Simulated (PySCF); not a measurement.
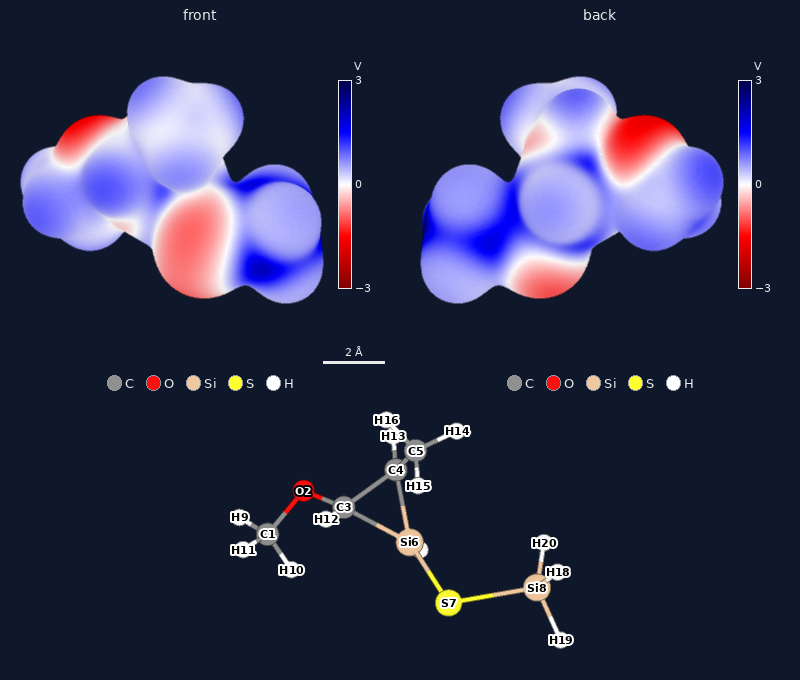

The picture shows: C$_{4}$H$_{12}$OSSi$_{2}$. The molecular electrostatic potential painted on the density surface at 0.004 e/bohr³, seen from the front and from behind; the colour scale runs from red (negative) to blue (positive). The bare structure is drawn below in the same view.

Geometry: GFN2-xTB.

All numbers below come from PySCF 2.14.0, PBE0/pcSseg-1, SCF density, gas phase, non-relativistic.

```xyz
20

C    -2.8567   -1.6684   -0.8692
O    -2.3613   -0.3611   -0.9889
C    -1.3279   -0.0873   -0.0916
C    -0.4239    1.0801   -0.5065
C    -0.1272    2.1314    0.5366
Si    0.4293   -0.6066   -0.5597
S     1.7547   -1.1370    1.0330
Si    3.6498   -0.2885    0.4588
H    -3.6178   -1.7901   -1.6373
H    -2.0526   -2.4020   -1.0192
H    -3.3027   -1.8371    0.1183
H    -1.6529   -0.0985    0.9502
H    -0.7305    1.5022   -1.4572
H     0.6643    2.7970    0.1961
H     0.1889    1.6669    1.4688
H    -1.0159    2.7296    0.7368
H     0.7245   -1.2238   -1.8354
H     3.9972    0.6707    1.4951
H     4.5755   -1.4094    0.4003
H     3.4798    0.3427   -0.8419
```

### Which sites attract a positive test charge, and which a negative one?

A positive charge is drawn to the negative regions and a negative charge to the positive ones. The most negative region (about −1.6 V, or −37 kcal/mol for a unit charge) lies over O2, the most positive (about +2.4 V, or +55 kcal/mol for a unit charge) over Si8. O2 is a likely acceptor of a hydrogen bond.

Time and hardware: the PBE0/pcSseg-1 NMR shielding run behind this (20 atoms in its input) needed 77 s on one thread of Intel Xeon at 2.7 GHz, with a peak memory of 1 GiB. The host was shared with other jobs.
